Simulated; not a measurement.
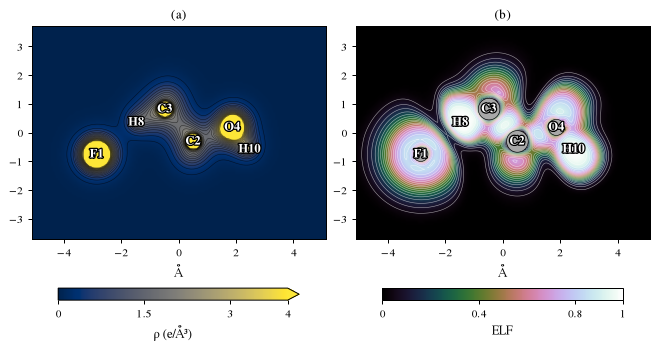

The picture shows: F···C2H6O (charge −1). (a) electron density; (b) ELF on the plane of atoms C2, O4 and H10. Grey discs cover the atomic cores in the ELF map.

The product side of a reaction path; geometry: PBE0-D4/def2-TZVPD; a saddle point, not a minimum.

Theory: RKS PBE0-D4/def2-TZVPPD.

The calculation's input:

```
crystal:
  periodic: [false, false, false]
  atoms:
    - {symbol: F, position_ang: [0.718563, -2.352438, -1.673743]}
    - {symbol: C, position_ang: [-0.438205, 0.023784, 0.461643]}
    - {symbol: C, position_ang: [0.638394, 0.271973, -0.549134]}
    - {symbol: O, position_ang: [-0.725022, 1.212593, 1.225285]}
    - {symbol: H, position_ang: [-1.347583, -0.315311, -0.050168]}
    - {symbol: H, position_ang: [-0.125764, -0.782827, 1.136699]}
    - {symbol: H, position_ang: [1.564690, 0.587540, -0.055820]}
    - {symbol: H, position_ang: [0.798002, -0.695219, -1.096292]}
    - {symbol: H, position_ang: [0.335589, 1.059075, -1.248948]}
    - {symbol: H, position_ang: [-1.418463, 0.990628, 1.850578]}
basis:
  gaussian: {orbitals: "def2-TZVPPD.json"}
total_charge: -1
hamiltonian: {xc: pbe0, dispersion: d4}
output: {orbitals: {seedname: orbitals}}
```

Run with:

```sh
dft run in.yaml --threads 4 --pin off --events-out ev --progress --plain --max-ram 9574MiB
```

Question: Describe what can be read from this map.

Answer: The plane passes through F, C, O and H nuclei. F1···H8 (1.76 Å): the density falls to about 0.27 e/Å³ on the way; the ELF dips to about 0.15 between them. C–O (1.44 Å): the density is about 1.9 e/Å³ at the midpoint, with its minimum of 1.6 e/Å³ about 0.5 Å from C; the ELF peaks at about 0.85 between the atoms: a polar covalent bond. C–C (1.50 Å): ρ at the midpoint is about 1.8 e/Å³; the ELF peaks at about 0.95 between the atoms, as expected for a shared electron pair. O–H (0.96 Å): ρ at the midpoint is about 3.8 e/Å³; the ELF climbs to about 1 towards the hydrogen, as it does in any bond to H; a covalent bond by its length. C–H (1.12 Å): ρ is about 2 e/Å³ halfway; the ELF climbs to about 1 towards the hydrogen; an ordinary covalent bond to hydrogen. The ELF also peaks beside O4, away from the bonds: lone-pair regions.

Cost: the PBE0-D4/def2-TZVPPD run behind this (10 atoms in its input) needed 1.8 s (wall time) on 4 threads of virtual AMD Turin. The host was shared with other jobs. The program was a development build.
